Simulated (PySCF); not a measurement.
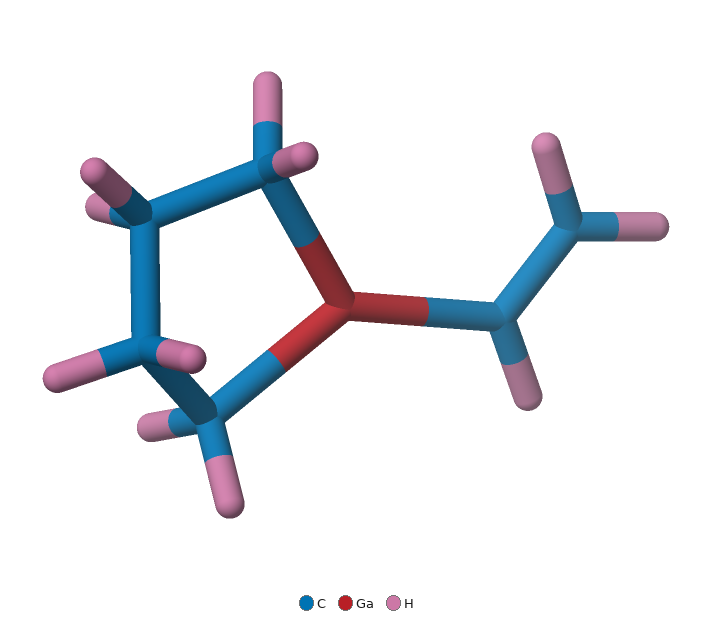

Computed geometry: GFN2-xTB optimisation. No frequency run is at hand to confirm it as a minimum. Method: PBE0/def2-SVPD, gas phase (PySCF 2.14.0). Excitations: vertical, linear response.

What does the calculation give?

The species is C₆H₁₁Ga (`C=[CH][Ga]1[CH2]CC[CH2]1`).
- dipole moment: 0.48 D
- HOMO energy (Kohn–Sham orbital): −6.72 eV
- LUMO energy (Kohn–Sham orbital): −1.27 eV
- HOMO–LUMO gap: 5.45 eV
- mean static polarisability: 101.1 bohr³
- lowest vertical singlet excitation: 4.12 eV
- its oscillator strength: 0.000
- brightest of the 6 lowest singlets: 6.01 eV
- its oscillator strength: 0.15

The geometry is semi-empirical. Around Ga such bond lengths and angles can be off by a tenth of an ångström or more and by several degrees, and values that hang on the shape move with them.

Run time: the TDDFT PBE0/def2-SVPD run behind this (18 atoms in its input) took 2.2 min on one thread (processor not recorded).
